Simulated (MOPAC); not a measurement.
# Geometry relaxation of CH4F2OZr (part 1 of 2)

System: CH4F2OZr, SMILES [CH3][Zr]([OH])([F])[F].
Method: PM7-, closed shell, COSMO solvent hexane (MOPAC 23.2.5).

Some settings of this run were made unusual or wrong on purpose. The geometry comes from this level: GFN2-xTB.

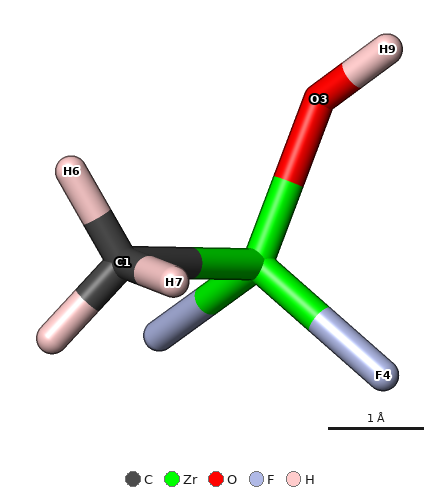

The structure as given in the input (stick view, seen at a tilt; atoms are numbered from 1 in the order of the input). Sticks mark near contacts.

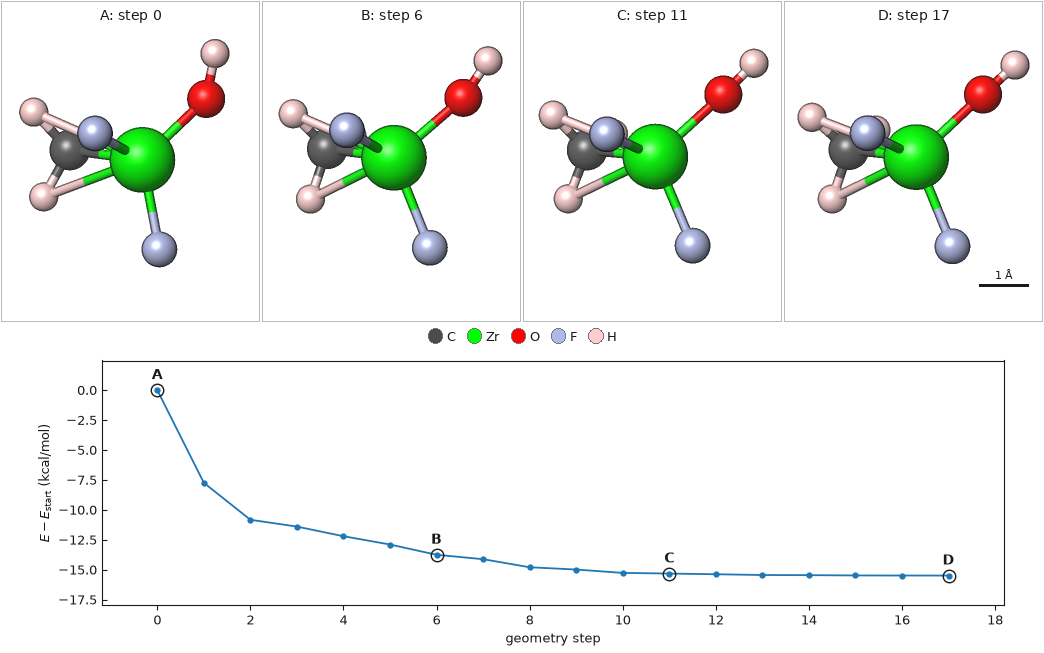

Frames of the relaxation (ball-and-stick view, seen at a tilt) above the curves, on which the letters mark them (steps are counted from 0).

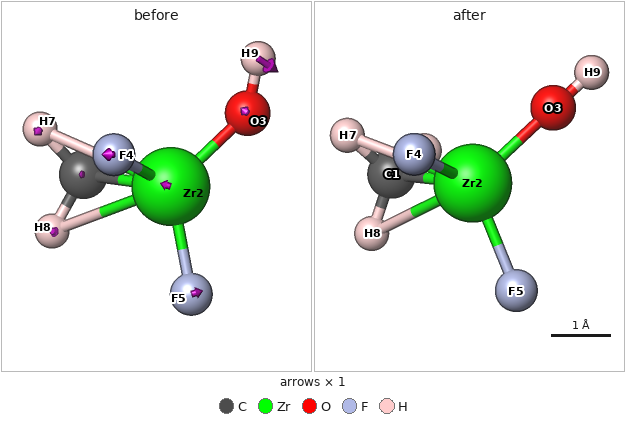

Before (left) and after (right) the relaxation, at one scale (ball-and-stick view, seen at a tilt). The pink arrows give the displacements, at true length. After 17 geometry steps the energy has fallen by 15.5 kcal/mol. The atom that moves furthest after the best rigid fit is H9 (0.49 Å). By element the largest moves are H 0.49 Å, F 0.26 Å, Zr 0.20 Å, O 0.17 Å, C 0.10 Å. Distances before and after: Zr2–H7 2.796 → 2.630 Å, Zr2–F4 1.870 → 1.981 Å, Zr2–H8 2.764 → 2.656 Å, O3–H9 0.963 → 0.909 Å. Among the angles that change: Zr2–O3–H9 138.5° → 179.4°, O3–Zr2–F5 122.1° → 110.7°, Zr2–C1–H7 110.3° → 102.4°. (Atoms are counted from 1 in the order of the input.)

The input that produced these results follows, with the program's output.

The input (mol.mop):
```
PM7- GNORM=1 ITRY=54 PL EPS=1.88 CYCLES=30 EF SHIFT=-100 THREADS=1 AUX(PRECISION=6)
optimise of CH4F2OZr

C     0.000000  0    0.000000  0    0.000000  0   0   0   0
Zr    2.213312  1    0.000000  0    0.000000  0   1   0   0
O     1.860476  1  104.596200  1    0.000000  0   2   1   0
F     1.869594  1  110.448120  1 -109.109970  1   2   3   1
F     1.873146  1  122.101120  1 -135.558480  1   2   3   4
H     1.102508  1  113.865750  1   34.399190  1   1   2   3
H     1.104378  1  108.201200  1  123.036650  1   1   6   2
H     1.105366  1  108.115020  1  116.836320  1   1   6   7
H     0.962743  1  138.512130  1  -21.979100  1   3   2   4
```

Command:
```bash
mopac mol.mop
```

What the program printed:
```
MOPAC v23.2.5
PM7- CALCULATION RESULTS

 *  PM7        - The PM7 Hamiltonian to be used
 *  EPS=1.88   - USE COSMO IMPLICIT SOLVATION MODEL
 *  EF         - USE EF ROUTINE FOR MINIMUM SEARCH
 *  THREADS=1  - MULTI-THREADING NOT USED
 *  CYCLES=    - DO A MAXIMUM OF 30 STEPS
 *  GNORM      - EXIT WHEN GRADIENT NORM DROPS BELOW 1.000
 *  SHIFT      - A DAMPING FACTOR OF -100.00 DEFINED
 *  ITRY=      - DO A MAXIMUM OF    54 ITERATIONS FOR SCF
 *  AUX        - OUTPUT AUXILIARY INFORMATION
 *  PL         - MONITOR CONVERGENCE IN DENSITY MATRIX
PM7- GNORM=1 ITRY=54 PL EPS=1.88 CYCLES=30 EF SHIFT=-100 THREADS=1 AUX(PRECISION=6)
 optimise of CH4F2OZr

  ATOM    CHEMICAL      BOND LENGTH      BOND ANGLE     TWIST ANGLE
 NUMBER    SYMBOL       (ANGSTROMS)      (DEGREES)       (DEGREES)
   (I)                     NA:I           NB:NA:I       NC:NB:NA:I       NA    NB    NC
     1       C          0.00000000       0.0000000       0.0000000        0     0     0
     2      Zr          2.21331200  *    0.0000000       0.0000000        1     0     0
     3       O          1.86047600  *  104.5962000  *    0.0000000        2     1     0
     4       F          1.86959400  *  110.4481200  * -109.1099700  *     2     3     1
     5       F          1.87314600  *  122.1011200  * -135.5584800  *     2     3     4
     6       H          1.10250800  *  113.8657500  *   34.3991900  *     1     2     3
     7       H          1.10437800  *  108.2012000  *  123.0366500  *     1     6     2
     8       H          1.10536600  *  108.1150200  *  116.8363200  *     1     6     7
     9       H          0.96274300  *  138.5121300  *  -21.9791000  *     3     2     4

          CARTESIAN COORDINATES

    NO.       ATOM           X           Y           Z

     1         C          0.0000      0.0000      0.0000
     2        Zr          2.2133      0.0000      0.0000
     3         O          2.6822      1.8004      0.0000
     4         F          2.6037     -0.7766      1.6553
     5         F          2.6195     -1.1344     -1.4342
     6         H         -0.4461      0.8319     -0.5696
     7         H         -0.3835      0.0456      1.0347
     8         H         -0.3432     -0.9487     -0.4517
     9         H          2.8330      2.5064      0.6370

           Empirical Formula: C H4 O Zr F2  =     9 atoms

      MOLECULAR POINT GROUP   :   C1

      RHF CALCULATION, NO. OF DOUBLY OCCUPIED LEVELS = 16

          Geometry optimization using EF
 ITERATION   1 PLS= 0.100E+01 0.000E+00 ENERGY     3234.311375 DELTAE 3134.3113748
 ITERATION   2 PLS= 0.115E+01 0.000E+00 ENERGY     -204.640255 DELTAE-3438.9516296
 ITERATION   3 PLS= 0.220E+00 0.000E+00 ENERGY     -262.439884 DELTAE  -57.7996291
 ITERATION   4 PLS= 0.107E+00 0.000E+00 ENERGY     -270.904602 DELTAE   -8.4647185
 ITERATION   5 PLS= 0.105E+00 0.000E+00 ENERGY     -309.684919 DELTAE  -38.7803169
 ITERATION   6 PLS= 0.199E-01 0.000E+00 ENERGY     -273.165945 DELTAE   36.5189738
 ITERATION   7 PLS= 0.541E-02 0.000E+00 ENERGY     -273.197187 DELTAE   -0.0312414
 ITERATION   8 PLS= 0.380E-02 0.000E+00 ENERGY     -273.194983 DELTAE    0.0022043
 ITERATION   9 PLS= 0.758E-03 0.000E+00 ENERGY     -273.195822 DELTAE   -0.0008394
 ITERATION   1 PLS= 0.183E-03 0.000E+00 ENERGY     -275.775728 DELTAE -375.7757276
 ITERATION   2 PLS= 0.610E-02 0.000E+00 ENERGY     -275.822756 DELTAE   -0.0470284
 ITERATION   3 PLS= 0.192E-02 0.000E+00 ENERGY     -275.826058 DELTAE   -0.0033022
 ITERATION   4 PLS= 0.728E-03 0.000E+00 ENERGY     -275.826983 DELTAE   -0.0009249
 ITERATION   5 PLS= 0.520E-04 0.000E+00 ENERGY     -275.826642 DELTAE    0.0003407

          DIAGONAL MATRIX USED AS START HESSIAN

 CYCLE:     1 TIME:   0.039 TIME LEFT:  2.00D  GRAD.:    99.522 HEAT: -275.8266
 ITERATION   1 PLS= 0.300E-04 0.000E+00 ENERGY     -281.737174 DELTAE -381.7371744
 ITERATION   2 PLS= 0.105E-01 0.000E+00 ENERGY     -283.360501 DELTAE   -1.6233267
 ITERATION   3 PLS= 0.421E-02 0.000E+00 ENERGY     -283.527592 DELTAE   -0.1670912
 ITERATION   4 PLS= 0.158E-02 0.000E+00 ENERGY     -283.579789 DELTAE   -0.0521968
 ITERATION   5 PLS= 0.498E-03 0.000E+00 ENERGY     -283.565298 DELTAE    0.0144908
 CYCLE:     2 TIME:   0.016 TIME LEFT:  2.00D  GRAD.:    46.078 HEAT: -283.5657
 ITERATION   1 PLS= 0.350E-03 0.000E+00 ENERGY     -284.651290 DELTAE -384.6512899
 ITERATION   2 PLS= 0.124E-01 0.000E+00 ENERGY     -286.389089 DELTAE   -1.7377989
 ITERATION   3 PLS= 0.452E-02 0.000E+00 ENERGY     -286.599561 DELTAE   -0.2104722
 ITERATION   4 PLS= 0.239E-02 0.000E+00 ENERGY     -286.684338 DELTAE   -0.0847773
 ITERATION   5 PLS= 0.547E-03 0.000E+00 ENERGY     -286.651812 DELTAE    0.0325261
 CYCLE:     3 TIME:   0.016 TIME LEFT:  2.00D  GRAD.:    13.995 HEAT: -286.6521
 ITERATION   1 PLS= 0.387E-03 0.000E+00 ENERGY     -286.762712 DELTAE -386.7627122
 ITERATION   2 PLS= 0.659E-02 0.000E+00 ENERGY     -287.149741 DELTAE   -0.3870287
 ITERATION   3 PLS= 0.290E-02 0.000E+00 ENERGY     -287.207557 DELTAE   -0.0578160
 ITERATION   4 PLS= 0.152E-02 0.000E+00 ENERGY     -287.237333 DELTAE   -0.0297765
 ITERATION   5 PLS= 0.255E-03 0.000E+00 ENERGY     -287.222416 DELTAE    0.0149171
 CYCLE:     4 TIME:   0.016 TIME LEFT:  2.00D  GRAD.:    14.276 HEAT: -287.2225
 ITERATION   1 PLS= 0.139E-03 0.000E+00 ENERGY     -286.233513 DELTAE -386.2335129
 ITERATION   2 PLS= 0.132E-01 0.000E+00 ENERGY     -287.730022 DELTAE   -1.4965090
 ITERATION   3 PLS= 0.618E-02 0.000E+00 ENERGY     -287.965974 DELTAE   -0.2359519
 ITERATION   4 PLS= 0.297E-02 0.000E+00 ENERGY     -288.085244 DELTAE   -0.1192703
 ITERATION   5 PLS= 0.463E-03 0.000E+00 ENERGY     -288.025496 DELTAE    0.0597484
 CYCLE:     5 TIME:   0.016 TIME LEFT:  2.00D  GRAD.:    17.753 HEAT: -288.0257
 ITERATION   1 PLS= 0.247E-03 0.000E+00 ENERGY     -286.507058 DELTAE -386.5070578
 ITERATION   2 PLS= 0.144E-01 0.000E+00 ENERGY     -288.344987 DELTAE   -1.8379293
 ITERATION   3 PLS= 0.706E-02 0.000E+00 ENERGY     -288.644354 DELTAE   -0.2993671
 ITERATION   4 PLS= 0.325E-02 0.000E+00 ENERGY     -288.790799 DELTAE   -0.1464449
 ITERATION   5 PLS= 0.452E-03 0.000E+00 ENERGY     -288.719438 DELTAE    0.0713606
 CYCLE:     6 TIME:   0.012 TIME LEFT:  2.00D  GRAD.:    18.026 HEAT: -288.7196
 ITERATION   1 PLS= 0.244E-03 0.000E+00 ENERGY     -283.619949 DELTAE -383.6199492
 ITERATION   2 PLS= 0.216E-01 0.000E+00 ENERGY     -288.547428 DELTAE   -4.9274792
 ITERATION   3 PLS= 0.101E-01 0.000E+00 ENERGY     -289.369269 DELTAE   -0.8218411
 ITERATION   4 PLS= 0.479E-02 0.000E+00 ENERGY     -289.747935 DELTAE   -0.3786656
 ITERATION   5 PLS= 0.780E-03 0.000E+00 ENERGY     -289.574918 DELTAE    0.1730167
 ITERATION   6 PLS= 0.439E-03 0.000E+00 ENERGY     -289.575232 DELTAE   -0.0003132
 CYCLE:     7 TIME:   0.016 TIME LEFT:  2.00D  GRAD.:    15.385 HEAT: -289.5755
 ITERATION   1 PLS= 0.262E-03 0.000E+00 ENERGY     -289.683552 DELTAE -389.6835519
 ITERATION   2 PLS= 0.376E-02 0.000E+00 ENERGY     -289.898663 DELTAE   -0.2151111
 ITERATION   3 PLS= 0.175E-02 0.000E+00 ENERGY     -289.934909 DELTAE   -0.0362464
 ITERATION   4 PLS= 0.736E-03 0.000E+00 ENERGY     -289.951599 DELTAE   -0.0166896
 CYCLE:     8 TIME:   0.012 TIME LEFT:  2.00D  GRAD.:    12.180 HEAT: -289.9447
 ITERATION   1 PLS= 0.906E-04 0.000E+00 ENERGY     -285.982853 DELTAE -385.9828527
 ITERATION   2 PLS= 0.161E-01 0.000E+00 ENERGY     -289.758008 DELTAE   -3.7751549
 ITERATION   3 PLS= 0.568E-02 0.000E+00 ENERGY     -290.432342 DELTAE   -0.6743340
 ITERATION   4 PLS= 0.224E-02 0.000E+00 ENERGY     -290.749907 DELTAE   -0.3175655
 ITERATION   5 PLS= 0.370E-03 0.000E+00 ENERGY     -290.617027 DELTAE    0.1328803
 ITERATION   6 PLS= 0.192E-03 0.000E+00 ENERGY     -290.617422 DELTAE   -0.0003949
 CYCLE:     9 TIME:   0.020 TIME LEFT:  2.00D  GRAD.:    15.173 HEAT: -290.6178
 ITERATION   1 PLS= 0.106E-03 0.000E+00 ENERGY     -290.737287 DELTAE -390.7372868
 ITERATION   2 PLS= 0.124E-02 0.000E+00 ENERGY     -290.801870 DELTAE   -0.0645833
 ITERATION   3 PLS= 0.440E-03 0.000E+00 ENERGY     -290.808552 DELTAE   -0.0066818
 ITERATION   4 PLS= 0.186E-03 0.000E+00 ENERGY     -290.810264 DELTAE   -0.0017125
 CYCLE:    10 TIME:   0.012 TIME LEFT:  2.00D  GRAD.:     9.631 HEAT: -290.8098
 ITERATION   1 PLS= 0.576E-04 0.000E+00 ENERGY     -289.626678 DELTAE -389.6266784
 ITERATION   2 PLS= 0.573E-02 0.000E+00 ENERGY     -290.813155 DELTAE   -1.1864770
 ITERATION   3 PLS= 0.259E-02 0.000E+00 ENERGY     -291.030694 DELTAE   -0.2175388
 ITERATION   4 PLS= 0.105E-02 0.000E+00 ENERGY     -291.118080 DELTAE   -0.0873853
 ITERATION   5 PLS= 0.150E-03 0.000E+00 ENERGY     -291.088292 DELTAE    0.0297877
 CYCLE:    11 TIME:   0.016 TIME LEFT:  2.00D  GRAD.:     7.122 HEAT: -291.0885
 ITERATION   1 PLS= 0.603E-04 0.000E+00 ENERGY     -291.114008 DELTAE -391.1140085
 ITERATION   2 PLS= 0.120E-02 0.000E+00 ENERGY     -291.140081 DELTAE   -0.0260721
 ITERATION   3 PLS= 0.487E-03 0.000E+00 ENERGY     -291.144202 DELTAE   -0.0041212
 ITERATION   4 PLS= 0.315E-03 0.000E+00 ENERGY     -291.146245 DELTAE   -0.0020433
 CYCLE:    12 TIME:   0.012 TIME LEFT:  2.00D  GRAD.:     5.030 HEAT: -291.1453
 ITERATION   1 PLS= 0.531E-04 0.000E+00 ENERGY     -289.140730 DELTAE -389.1407302
 ITERATION   2 PLS= 0.603E-02 0.000E+00 ENERGY     -290.811887 DELTAE   -1.6711564
 ITERATION   3 PLS= 0.265E-02 0.000E+00 ENERGY     -291.120191 DELTAE   -0.3083041
 ITERATION   4 PLS= 0.164E-02 0.000E+00 ENERGY     -291.282306 DELTAE   -0.1621154
 ITERATION   5 PLS= 0.250E-03 0.000E+00 ENERGY     -291.201962 DELTAE    0.0803438
 CYCLE:    13 TIME:   0.016 TIME LEFT:  2.00D  GRAD.:     6.552 HEAT: -291.2021
 ITERATION   1 PLS= 0.149E-03 0.000E+00 ENERGY     -291.015824 DELTAE -391.0158243
 ITERATION   2 PLS= 0.203E-02 0.000E+00 ENERGY     -291.214303 DELTAE   -0.1984787
 ITERATION   3 PLS= 0.760E-03 0.000E+00 ENERGY     -291.254346 DELTAE   -0.0400431
 ITERATION   4 PLS= 0.495E-03 0.000E+00 ENERGY     -291.274110 DELTAE   -0.0197637
 CYCLE:    14 TIME:   0.012 TIME LEFT:  2.00D  GRAD.:     2.321 HEAT: -291.2657
 ITERATION   1 PLS= 0.825E-04 0.000E+00 ENERGY     -291.255312 DELTAE -391.2553124
 ITERATION   2 PLS= 0.442E-03 0.000E+00 ENERGY     -291.274701 DELTAE   -0.0193884
 ITERATION   3 PLS= 0.220E-03 0.000E+00 ENERGY     -291.277760 DELTAE   -0.0030594
 ITERATION   4 PLS= 0.135E-03 0.000E+00 ENERGY     -291.279274 DELTAE   -0.0015142
 CYCLE:    15 TIME:   0.012 TIME LEFT:  2.00D  GRAD.:     1.595 HEAT: -291.2785
 ITERATION   1 PLS= 0.271E-04 0.000E+00 ENERGY     -290.636066 DELTAE -390.6360659
 ITERATION   2 PLS= 0.210E-02 0.000E+00 ENERGY     -291.190780 DELTAE   -0.5547144
 ITERATION   3 PLS= 0.944E-03 0.000E+00 ENERGY     -291.280254 DELTAE   -0.0894735
 ITERATION   4 PLS= 0.410E-03 0.000E+00 ENERGY     -291.318277 DELTAE   -0.0380229
 ITERATION   5 PLS= 0.445E-04 0.000E+00 ENERGY     -291.301723 DELTAE    0.0165537
 ITERATION   6 PLS= 0.233E-04 0.000E+00 ENERGY     -291.301759 DELTAE   -0.0000361
 CYCLE:    16 TIME:   0.016 TIME LEFT:  2.00D  GRAD.:     2.786 HEAT: -291.3018
 ITERATION   1 PLS= 0.140E-04 0.000E+00 ENERGY     -291.275147 DELTAE -391.2751474
 ITERATION   2 PLS= 0.453E-03 0.000E+00 ENERGY     -291.303298 DELTAE   -0.0281510
 ITERATION   3 PLS= 0.209E-03 0.000E+00 ENERGY     -291.307457 DELTAE   -0.0041590
 ITERATION   4 PLS= 0.128E-03 0.000E+00 ENERGY     -291.309426 DELTAE   -0.0019686
 CYCLE:    17 TIME:   0.016 TIME LEFT:  2.00D  GRAD.:     1.579 HEAT: -291.3085
 ITERATION   1 PLS= 0.276E-04 0.000E+00 ENERGY     -291.244676 DELTAE -391.2446764
 ITERATION   2 PLS= 0.481E-03 0.000E+00 ENERGY     -291.300766 DELTAE   -0.0560895
 ITERATION   3 PLS= 0.258E-03 0.000E+00 ENERGY     -291.309555 DELTAE   -0.0087893
 ITERATION   4 PLS= 0.147E-03 0.000E+00 ENERGY     -291.313410 DELTAE   -0.0038551
```

The MOPAC run behind this (9 atoms in its input) took 0.34 s of wall time on one thread of Arm Neoverse N1. The host was shared, so the time is rough.
